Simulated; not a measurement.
The Rn²⁺ ion in the configuration [Xe] 4f14 5d10 6p6. Method: scalar-relativistic Kohn-Sham, r2SCAN, spin-polarised, spherical densities, finite nucleus; computed with the in-house radial solver.

Wanted: the number of electrons inside radius r (solid) and the radial density 4πr²ρ (dashed).

The count levels off at 84 electrons. Half of them lie within 0.349 bohr, 90 % within 1.30 bohr and 99 % within 2.99 bohr. The radial density has minima at 0.0192, 0.0822 and 0.233 bohr, where the count stands at 1.9, 10.9 and 30.1; these part the shells that the density resolves.

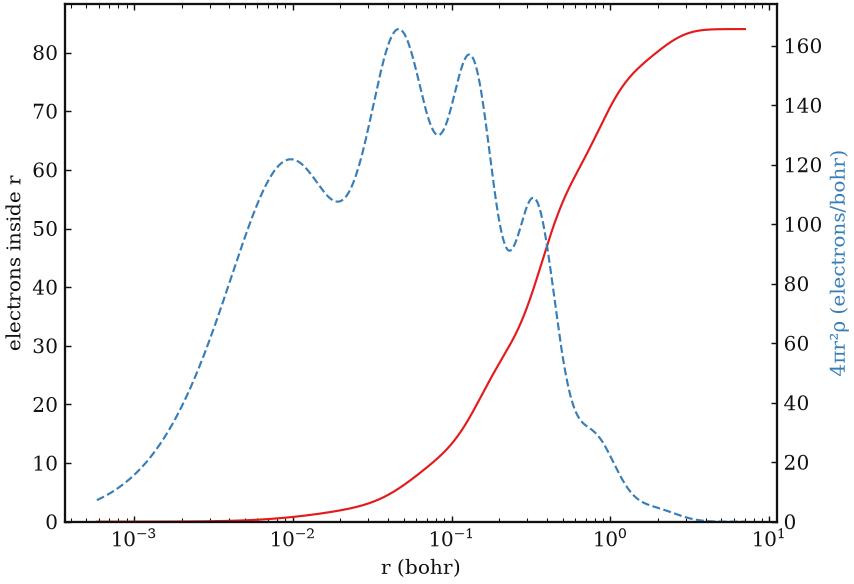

Timing: the run behind this took 0.25 s of wall time on one thread (processor not recorded).
